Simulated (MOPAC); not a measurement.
Frequency calculation, with input and output: SiN2H5Cl (part 1 of 2)

The run: frequency calculation of SiN2H5Cl. Method and program: AM1, closed shell (MOPAC 23.2.5).

The geometry was optimised with AM1.

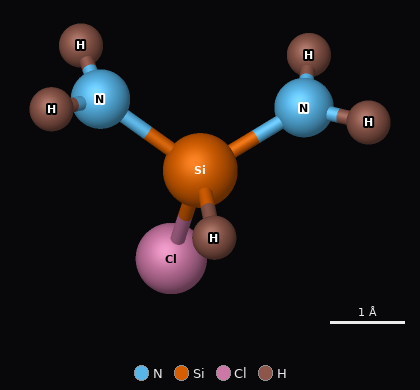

Fig. 1: The structure (ball-and-stick view, seen at a tilt). Bond lengths as drawn: Cl–Si 2.12 Å, H–N 0.98 to 0.99 Å, H–Si 1.47 Å and N–Si 1.68 Å.

**Input file (run.mop)**
```
FORCE THERMO(298,398,100) AM1 AUX(PRECISION=9) THREADS=1
job ClH5N2Si

N     -0.427792 +1     1.375860 +1    -0.391032 +1
Si     0.366312 +1    -0.106371 +1    -0.299401 +1
N     -0.045148 +1    -1.026302 +1     1.049801 +1
Cl    -0.251731 +1    -1.220010 +1    -1.991350 +1
H     -1.398297 +1     1.492963 +1    -0.269961 +1
H      0.010808 +1     2.221012 +1    -0.642646 +1
H      1.817906 +1     0.060791 +1    -0.406460 +1
H      0.606228 +1    -1.519321 +1     1.599896 +1
H     -0.969888 +1    -1.195863 +1     1.343643 +1
```

Command:
```bash
mopac run.mop
```

**What the program printed**
```
MOPAC v23.2.5
AM1 CALCULATION RESULTS

 *  AM1        - The AM1 Hamiltonian to be used
 *  FORCE      - FORCE CALCULATION SPECIFIED
 *  THREADS=1  - MULTI-THREADING NOT USED
 *  AUX        - OUTPUT AUXILIARY INFORMATION
 *  THERMO     - THERMODYNAMIC QUANTITIES TO BE CALCULATED
FORCE THERMO(298,398,100) AM1 AUX(PRECISION=9) THREADS=1
 job ClH5N2Si

   ATOM   CHEMICAL          X               Y               Z
  NUMBER   SYMBOL      (ANGSTROMS)     (ANGSTROMS)     (ANGSTROMS)

     1       N         -0.42779200  *   1.37586000  *  -0.39103200  *
     2      Si          0.36631200  *  -0.10637100  *  -0.29940100  *
     3       N         -0.04514800  *  -1.02630200  *   1.04980100  *
     4      Cl         -0.25173100  *  -1.22001000  *  -1.99135000  *
     5       H         -1.39829700  *   1.49296300  *  -0.26996100  *
     6       H          0.01080800  *   2.22101200  *  -0.64264600  *
     7       H          1.81790600  *   0.06079100  *  -0.40646000  *
     8       H          0.60622800  *  -1.51932100  *   1.59989600  *
     9       H         -0.96988800  *  -1.19586300  *   1.34364300  *

          CARTESIAN COORDINATES

    NO.       ATOM           X           Y           Z

     1         N         -0.4278      1.3759     -0.3910
     2        Si          0.3663     -0.1064     -0.2994
     3         N         -0.0451     -1.0263      1.0498
     4        Cl         -0.2517     -1.2200     -1.9913
     5         H         -1.3983      1.4930     -0.2700
     6         H          0.0108      2.2210     -0.6426
     7         H          1.8179      0.0608     -0.4065
     8         H          0.6062     -1.5193      1.5999
     9         H         -0.9699     -1.1959      1.3436

           Empirical Formula: H5 N2 Si Cl  =     9 atoms

      MOLECULAR POINT GROUP   :   Cs

      RHF CALCULATION, NO. OF DOUBLY OCCUPIED LEVELS = 13

          HEAT OF FORMATION =     -98.558705 KCALS/MOLE

          CARTESIAN COORDINATE DERIVATIVES

   NUMBER  ATOM         X            Y            Z

     1       N     -0.007016     0.006373    -0.017446
     2      Si     -0.000849     0.022296     0.001811
     3       N     -0.008054    -0.014274    -0.006886
     4      Cl      0.004694     0.009600    -0.005091
     5       H      0.000595     0.005808     0.015104
     6       H     -0.003165    -0.019665     0.000176
     7       H     -0.003362    -0.004188     0.000098
     8       H      0.022927     0.004760     0.005189
     9       H     -0.005770    -0.010709     0.007045

 DIPOLE           X         Y         Z       TOTAL
 POINT-CHG.    -0.827     1.276    -2.607     3.018
 HYBRID        -0.532     0.822     0.158     0.992
 SUM           -1.359     2.098    -2.448     3.499

          GRADIENT NORM =   0.05303

          MOLECULAR WEIGHT =   96.59

          ROTATIONAL CONSTANTS IN CM(-1)

          A =    0.20077899   B =    0.11210317   C =    0.08105001

           PRINCIPAL MOMENTS OF INERTIA IN UNITS OF 10**(-40)*GRAM-CM**2

          A =      139.4207   B =      249.7053   C =      345.3763

          ORIENTATION OF MOLECULE IN FORCE CALCULATION

    NO.       ATOM         X         Y         Z

     1          N      -1.7372    0.0820   -0.6544
     2         Si      -0.0532    0.0820   -0.6544
     3          N       0.6359    1.6186   -0.6544
     4         Cl       0.5435   -0.8390    1.1568
     5          H      -2.2914    0.6265   -0.0489
     6          H      -2.2880   -0.5154   -1.2110
     7          H       0.4783   -0.7392   -1.7452
     8          H       1.4069    1.8766   -1.2103
     9          H       0.3650    2.3472   -0.0494

    FIRST DERIVATIVES WILL BE USED IN THE CALCULATION OF SECOND DERIVATIVES

          ESTIMATED TIME TO COMPLETE CALCULATION =        0.21 SECONDS

    FOR POINT-GROUP Cs   THERE ARE   2 UNIQUE SYMMETRY FUNCTIONS.

 STEP:   1 TIME =     0.00 SECS, INTEGRAL =      0.00 TIME LEFT: 172799.99
 STEP:   2 TIME =     0.00 SECS, INTEGRAL =      0.01 TIME LEFT: 172799.99
 STEP:   3 TIME =     0.00 SECS, INTEGRAL =      0.01 TIME LEFT: 172799.98
 STEP:   4 TIME =     0.00 SECS, INTEGRAL =      0.02 TIME LEFT: 172799.98
 STEP:   5 TIME =     0.00 SECS, INTEGRAL =      0.02 TIME LEFT: 172799.98
 STEP:   6 TIME =     0.00 SECS, INTEGRAL =      0.02 TIME LEFT: 172799.97
 STEP:   7                       INTEGRAL =      0.02 TIME LEFT: 172799.97
 STEP:   8                       INTEGRAL =      0.02 TIME LEFT: 172799.97
 STEP:   9                       INTEGRAL =      0.02 TIME LEFT: 172799.97
 STEP:  10 TIME =     0.00 SECS, INTEGRAL =      0.02 TIME LEFT: 172799.97
 STEP:  11 TIME =     0.01 SECS, INTEGRAL =      0.03 TIME LEFT: 172799.96
 STEP:  12 TIME =     0.00 SECS, INTEGRAL =      0.03 TIME LEFT: 172799.96
 STEP:  13 TIME =     0.00 SECS, INTEGRAL =      0.04 TIME LEFT: 172799.96
 STEP:  14 TIME =     0.00 SECS, INTEGRAL =      0.04 TIME LEFT: 172799.96
 STEP:  15 TIME =     0.00 SECS, INTEGRAL =      0.04 TIME LEFT: 172799.95
 STEP:  16 TIME =     0.00 SECS, INTEGRAL =      0.04 TIME LEFT: 172799.95
 STEP:  17 TIME =     0.00 SECS, INTEGRAL =      0.05 TIME LEFT: 172799.95
 STEP:  18 TIME =     0.00 SECS, INTEGRAL =      0.05 TIME LEFT: 172799.95
 STEP:  19 TIME =     0.00 SECS, INTEGRAL =      0.05 TIME LEFT: 172799.94
 STEP:  20 TIME =     0.00 SECS, INTEGRAL =      0.05 TIME LEFT: 172799.94
 STEP:  21 TIME =     0.00 SECS, INTEGRAL =      0.06 TIME LEFT: 172799.94
 STEP:  22                       INTEGRAL =      0.06 TIME LEFT: 172799.94
 STEP:  23                       INTEGRAL =      0.06 TIME LEFT: 172799.94
 STEP:  24                       INTEGRAL =      0.06 TIME LEFT: 172799.94
 STEP:  25                       INTEGRAL =      0.06 TIME LEFT: 172799.94
 STEP:  26                       INTEGRAL =      0.06 TIME LEFT: 172799.94
 STEP:  27                       INTEGRAL =      0.06 TIME LEFT: 172799.94

(To convert to Hartree/Bohr^2, multiply by (10^(-21) x N x a0^2)/(4.184 x 627.51) =  0.0642)

           FORCE MATRIX IN MILLIDYNES/ANGSTROM

                  N  1      Si  2       N  3      Cl  4       H  5       H  6
 ------------------------------------------------------------------------------
     N    1  14.670759
    Si    2   4.561794  10.446932
     N    3   0.598378   4.562328  14.670759
    Cl    4   0.358248   0.951920   0.358042   1.572580
     H    5   6.545316   0.513995   0.048946   0.023585   7.202809
     H    6   6.551843   0.508499   0.043762   0.038273   0.820803   7.207345
     H    7   0.300369   2.567970   0.300123   0.190504   0.042749   0.026000
     H    8   0.043991   0.508749   6.552219   0.038333   0.006784   0.014237
     H    9   0.049170   0.514417   6.545677   0.023680   0.013157   0.006931

                  H  7       H  8       H  9
 ------------------------------------------
     H    7   2.927511
     H    8   0.025860   7.207345
     H    9   0.042755   0.820803   7.202809

          HEAT OF FORMATION =     -98.558705 KCALS/MOLE

          ZERO POINT ENERGY      40.172 KCAL/MOL

           NORMAL COORDINATE ANALYSIS (Total motion = 1 Angstrom)

   Root No.       1         2         3         4         5         6         7         8

                 1 A"      1 A'      2 A"      2 A'      3 A'      4 A'      3 A"      5 A'

                 187.7     188.4     208.9     263.5     293.4     368.5     653.5     710.6

           1   -0.0019   -0.0020   -0.0467   -0.0107   -0.0255    0.0371    0.0097    0.0025
           2    0.0015    0.0289    0.0371    0.0161   -0.0718    0.0071   -0.0322    0.0276
           3    0.0082   -0.0220   -0.0799   -0.0538   -0.0036    0.0195    0.0315   -0.0247
           4   -0.0019   -0.0013   -0.0483   -0.0111   -0.0292    0.0460   -0.0013    0.0006
           5   -0.0012    0.0020   -0.0313    0.0171    0.0451   -0.0709   -0.0008   -0.0009
           6   -0.0000    0.0164    0.0000    0.0497    0.0282    0.1438    0.0000    0.0075
           7    0.0006   -0.0255    0.0148   -0.0104    0.0760   -0.0217   -0.0254   -0.0262
           8   -0.0023    0.0136   -0.0578    0.0163   -0.0061   -0.0310    0.0220    0.0090
           9   -0.0082   -0.0220    0.0799   -0.0537   -0.0036    0.0195   -0.0315   -0.0246
          10    0.0018    0.0133    0.0529    0.0189   -0.0025   -0.0405   -0.0016   -0.0001
          11    0.0012   -0.0205    0.0343   -0.0292    0.0038    0.0625   -0.0010    0.0002
          12    0.0000    0.0053   -0.0000    0.0153   -0.0189   -0.1250    0.0000   -0.0051
          13    0.0019   -0.0063   -0.0596   -0.0667   -0.1039    0.0153    0.0066    0.0218
          14   -0.1704    0.1832    0.0690   -0.0865   -0.0811    0.0860    0.1691   -0.1437
          15    0.1662   -0.1650   -0.1205   -0.0138   -0.0688   -0.0732   -0.1539    0.1495
          16   -0.0052    0.0020   -0.0411    0.0385    0.0568    0.0475   -0.0109    0.0053
          17    0.1745   -0.1037    0.0745    0.1292   -0.1956    0.0795    0.1523   -0.1039
          18   -0.1739    0.1165   -0.1261   -0.2250    0.0448   -0.0662   -0.1435    0.1127
          19    0.0081    0.0272   -0.0617   -0.0081   -0.0249    0.0424    0.0234    0.0744
          20    0.0052   -0.0420   -0.0400    0.0125    0.0384   -0.0654    0.0152   -0.1148
          21   -0.0000    0.0631    0.0000    0.0470    0.0266    0.1246   -0.0000    0.1312
          22    0.1572    0.0939    0.0512   -0.1337    0.1553   -0.0920    0.1346    0.0927
          23   -0.0760   -0.0442   -0.0680    0.0177   -0.1317   -0.0109   -0.0722   -0.0473
          24    0.1739    0.1165    0.1261   -0.2249    0.0448   -0.0662    0.1435    0.1127
          25   -0.1548   -0.1647    0.0387    0.1062    0.1164   -0.0848    0.1570    0.1223
          26    0.0714    0.0806   -0.0826    0.0255    0.0616    0.0212   -0.0631   -0.0786
          27   -0.1662   -0.1650    0.1205   -0.0139   -0.0688   -0.0732    0.1538    0.1495

   Root No.       9        10        11        12        13        14        15        16

                 4 A"      6 A'      5 A"      7 A'      8 A'      6 A"      7 A"      9 A'

                 728.2     746.1     892.4     897.1     945.3    1025.2    1729.5    1729.8

           1   -0.0069   -0.0109   -0.0195   -0.0595   -0.0740   -0.1234   -0.0286    0.0287
           2   -0.0040   -0.0238    0.0224   -0.0253    0.0218   -0.0141   -0.0007    0.0012
           3   -0.0101    0.0175    0.0241   -0.0274    0.0228   -0.0056    0.0005   -0.0007
           4   -0.0098   -0.0104    0.0008    0.0118    0.0295    0.1049    0.0005   -0.0002
           5   -0.0063    0.0161    0.0005   -0.0182   -0.0456    0.0680    0.0003    0.0003
           6    0.0000   -0.0169   -0.0000    0.0179   -0.0170   -0.0000    0.0000   -0.0002
           7   -0.0065    0.0262    0.0124    0.0474    0.0104   -0.0633   -0.0123   -0.0128
           8   -0.0047    0.0002   -0.0270    0.0440    0.0765   -0.1068   -0.0258   -0.0257
           9    0.0101    0.0175   -0.0241   -0.0274    0.0228    0.0057   -0.0005   -0.0007
          10    0.0017    0.0014    0.0005    0.0008   -0.0000    0.0002    0.0000   -0.0000
          11    0.0011   -0.0022    0.0003   -0.0012    0.0000    0.0001    0.0000    0.0000
          12    0.0000   -0.0051    0.0000    0.0011    0.0009    0.0000   -0.0000   -0.0000
          13    0.1101    0.0267   -0.1706    0.1052   -0.2272   -0.0616    0.1920   -0.1920
          14    0.0466    0.0628   -0.0440    0.0457   -0.0619    0.0424    0.1020   -0.1018
          15    0.0593   -0.0239   -0.0638    0.0684   -0.0543   -0.0013    0.0912   -0.0910
          16   -0.1241   -0.0620    0.1309   -0.2268    0.0776   -0.1942    0.1918   -0.1917
          17    0.0409    0.1003   -0.0553    0.0485   -0.0578    0.0536   -0.0897    0.0879
          18    0.0646   -0.0621   -0.0509    0.0704   -0.0510    0.0045   -0.1018    0.1038
          19    0.3376    0.1979    0.2058   -0.0302    0.0419   -0.0617    0.0006   -0.0005
          20    0.2187   -0.3054    0.1333    0.0467   -0.0646   -0.0400    0.0004    0.0008
          21   -0.0001    0.3351   -0.0000   -0.0543    0.0191    0.0000   -0.0000    0.0001
          22   -0.0134   -0.0662    0.0031    0.0485    0.0211   -0.0305   -0.0034   -0.0018
          23   -0.1299    0.0975    0.1421    0.2268   -0.0944   -0.1992    0.2118    0.2109
          24   -0.0646   -0.0621    0.0509    0.0704   -0.0510   -0.0045    0.1017    0.1038
          25    0.0875   -0.0682   -0.1099   -0.0847    0.1494    0.0135    0.1715    0.1713
          26    0.0814    0.0013   -0.1377   -0.0774    0.1820   -0.0736    0.1335    0.1336
          27   -0.0594   -0.0238    0.0639    0.0685   -0.0544    0.0013   -0.0913   -0.0911

   Root No.      17        18        19        20        21

                10 A'      8 A"     11 A'      9 A"     12 A'

                2238.1    3541.5    3542.4    3604.4    3606.1

           1    0.0013    0.0003   -0.0001   -0.0176    0.0178
           2   -0.0012   -0.0189    0.0190   -0.0010    0.0010
           3   -0.0015   -0.0193    0.0193    0.0004   -0.0005
           4    0.0115   -0.0002   -0.0002   -0.0005    0.0002
           5   -0.0177   -0.0001    0.0003   -0.0003   -0.0003
           6   -0.0225    0.0000    0.0004   -0.0000    0.0000
           7    0.0005   -0.0172   -0.0173   -0.0081   -0.0082
           8   -0.0016    0.0080    0.0079   -0.0157   -0.0158
           9   -0.0015    0.0193    0.0193   -0.0004   -0.0005
          10   -0.0000   -0.0000   -0.0000    0.0000   -0.0000
          11    0.0000   -0.0000    0.0000    0.0000    0.0000
          12   -0.0007   -0.0000    0.0000    0.0000   -0.0000
          13    0.0056   -0.1401    0.1392    0.1251   -0.1256
          14   -0.0012    0.1301   -0.1294   -0.1364    0.1372
          15   -0.0020    0.1445   -0.1435   -0.1491    0.1497
          16   -0.0006    0.1359   -0.1363    0.1280   -0.1269
          17   -0.0003    0.1384   -0.1392    0.1509   -0.1502
          18   -0.0010    0.1290   -0.1296    0.1430   -0.1421
          19   -0.3491   -0.0005    0.0005    0.0005   -0.0005
          20    0.5391   -0.0003   -0.0008    0.0003    0.0008
          21    0.6991    0.0000   -0.0008    0.0000    0.0005
          22    0.0005    0.1818    0.1827    0.1900    0.1889
          23    0.0004    0.0674    0.0674    0.0551    0.0544
          24   -0.0010   -0.1291   -0.1297   -0.1431   -0.1422
          25   -0.0012    0.0614    0.0611   -0.0733   -0.0738
          26   -0.0056   -0.1811   -0.1799    0.1699    0.1707
          27   -0.0020   -0.1445   -0.1434    0.1490    0.1497

           MASS-WEIGHTED COORDINATE ANALYSIS (NORMAL COORDINATES)

   Root No.       1         2         3         4         5         6         7         8

                 1 A"      1 A'      2 A"      2 A'      3 A'      4 A'      3 A"      5 A'

                 187.7     188.4     208.9     263.5     293.4     368.5     653.5     710.6

           1   -0.0144   -0.0152   -0.2238   -0.0640   -0.1481    0.1079    0.0722    0.0203
           2    0.0112    0.2183    0.1776    0.0968   -0.4173    0.0207   -0.2386    0.2242
           3    0.0627   -0.1660   -0.3827   -0.3225   -0.0211    0.0568    0.2335   -0.2003
           4   -0.0207   -0.0140   -0.3274   -0.0939   -0.2403    0.1893   -0.0137    0.0069
           5   -0.0134    0.0216   -0.2121    0.1452    0.3711   -0.2920   -0.0089   -0.0107
           6   -0.0000    0.1756    0.0001    0.4226    0.2321    0.5922    0.0000    0.0857
           7    0.0043   -0.1930    0.0707   -0.0622    0.4414   -0.0630   -0.1883   -0.2130
           8   -0.0178    0.1030   -0.2767    0.0979   -0.0355   -0.0900    0.1634    0.0731
           9   -0.0627   -0.1660    0.3827   -0.3224   -0.0212    0.0568   -0.2334   -0.2002
          10    0.0223    0.1596    0.4033    0.1803   -0.0230   -0.1873   -0.0191   -0.0013
          11    0.0145   -0.2464    0.2613   -0.2783    0.0354    0.2890   -0.0124    0.0020
          12    0.0000    0.0641   -0.0001    0.1460   -0.1745   -0.5782    0.0000   -0.0654
          13    0.0040   -0.0127   -0.0766   -0.1073   -0.1619    0.0119    0.0131    0.0474
          14   -0.3499    0.3715    0.0887   -0.1392   -0.1264    0.0671    0.3366   -0.3130
          15    0.3413   -0.3347   -0.1549   -0.0223   -0.1072   -0.0571   -0.3063    0.3257
          16   -0.0106    0.0041   -0.0529    0.0619    0.0885    0.0371   -0.0217    0.0116
          17    0.3582   -0.2104    0.0957    0.2079   -0.3048    0.0620    0.3033   -0.2263
          18   -0.3571    0.2362   -0.1621   -0.3621    0.0699   -0.0516   -0.2857    0.2457
          19    0.0166    0.0552   -0.0793   -0.0130   -0.0388    0.0330    0.0466    0.1621
          20    0.0108   -0.0852   -0.0513    0.0201    0.0599   -0.0510    0.0302   -0.2501
          21   -0.0000    0.1279    0.0000    0.0757    0.0415    0.0972   -0.0000    0.2858
          22    0.3227    0.1905    0.0658   -0.2152    0.2421   -0.0718    0.2680    0.2019
          23   -0.1560   -0.0897   -0.0873    0.0284   -0.2053   -0.0085   -0.1437   -0.1031
          24    0.3570    0.2362    0.1621   -0.3620    0.0699   -0.0516    0.2857    0.2456
          25   -0.3178   -0.3340    0.0497    0.1709    0.1815   -0.0662    0.3127    0.2664
          26    0.1466    0.1634   -0.1061    0.0410    0.0961    0.0165   -0.1256   -0.1712
          27   -0.3412   -0.3347    0.1549   -0.0223   -0.1072   -0.0571    0.3063    0.3257

   Root No.       9        10        11        12        13        14        15        16

                 4 A"      6 A'      5 A"      7 A'      8 A'      6 A"      7 A"      9 A'

                 728.2     746.1     892.4     897.1     945.3    1025.2    1729.5    1729.8
```

Time and hardware: the MOPAC run behind this (9 atoms in its input) took 0.1 s (wall time) on one thread of Arm Neoverse N1. The host was shared with other jobs.
